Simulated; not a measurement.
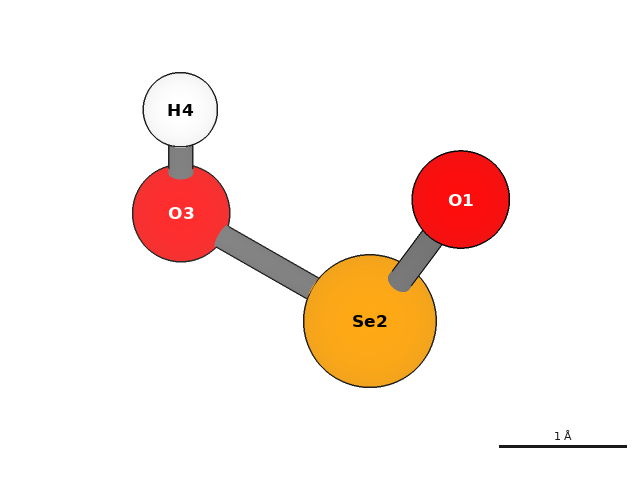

The view is orthographic, and the bar gives the scale. The species is neutral and a spin doublet. Computed geometry: PBE0-D4/def2-TZVP optimisation. No frequency run is at hand to confirm it as a minimum.

Reconstruct the coordinates (Å) as seen: x to the right, y up, z towards the viewer, origin at the mean of the atomic positions.

```xyz
4
HO2Se
O    1.29   0.09   0.91
Se   0.57  -0.87  -0.18
O   -0.93  -0.02  -0.62
H   -0.93   0.80  -0.11
```

The PBE0-D4/def2-TZVP relaxation behind this (4 atoms in its input) took 15 s (wall time) on 2 threads of Arm Neoverse V2. The host was shared, so the time is rough. The program was a development build.
